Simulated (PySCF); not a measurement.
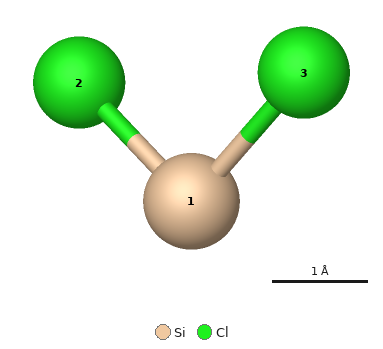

The structure as given in the input (ball-and-stick view, seen at an oblique angle; atoms are numbered from 1 in the order of the input).

## Run report: SiCl₂, single-point calculation

The run: single-point calculation of SiCl₂, multiplicity 3. Method and program: RPA (PBE)/STO-3G, UKS (PySCF 2.14.0).

The geometry is that of the parent species in another charge or spin state. The geometry comes from this level: GFN2-xTB.

## The input (run.py)
```python
from pyscf import gto, dft
from pyscf.gw.urpa import URPA

mol = gto.M(
    atom=[
    ('Si', (0.005140, -0.006950, -0.869340)),
    ('Cl', (1.581630, -0.018940, 0.444080)),
    ('Cl', (-1.586770, 0.025890, 0.425270)),
],
    verbose=3,
    max_memory=1860,
    basis='sto-3g',
    spin=2,
)

mf = dft.UKS(mol, xc='pbe')
mf.grids.level = 5
mf.conv_tol = 1e-10
mf.kernel()
if not mf.converged:
    mf = mf.newton().run(mf.mo_coeff, mf.mo_occ)

rpa = URPA(mf, frozen=15)
rpa.kernel()
e_exx = mf.to_hf().energy_tot(mf.make_rdm1())
e_final = e_exx + rpa.e_corr
print(f'total energy: {e_final:.8f} hartree')
```

Launch command:
```bash
OMP_NUM_THREADS=1 python run.py
```

## Log
```
WARN: HOMO -0.0764198060937172 >= LUMO -0.260298559244312

WARN: HOMO -0.0908286520664648 >= LUMO -0.14700995334601

WARN: HOMO -0.0457123315679064 >= LUMO -0.133388284883639

WARN: HOMO -0.0459443411946859 >= LUMO -0.135281948223512

WARN: HOMO -0.0460117128546169 >= LUMO -0.134924096962253

WARN: HOMO -0.0460345721615892 >= LUMO -0.13487665366818

WARN: HOMO -0.0460538754965481 >= LUMO -0.134848769838647

WARN: HOMO -0.0460605920103904 >= LUMO -0.134848645772687

WARN: HOMO -0.046060961602337 >= LUMO -0.134848842893362

WARN: HOMO -0.0460609530330489 >= LUMO -0.134848845511002

converged SCF energy = -1195.90373655355  <S^2> = 2.0014817  2S+1 = 3.0009876
E(URPA) = -1194.30220880594  E_corr = -0.0792553856429836  E_hf = -1194.2229534203
total energy: -1194.82233254 hartree
```

## Results in brief

| quantity | value |
| --- | --- |
| outcome | converged |
| total energy | −1194.822333 hartree |
| SCF energy | −1195.903737 hartree |
| correlation energy | −0.079255 hartree |
| basis functions | 27 |
| ⟨S²⟩ | 2.001 |
| hardware | 1 thread of Arm Neoverse N1, 24 GiB of memory available, shared host |
| wall time | 8.1 s |
| peak memory | 0.23 GiB |
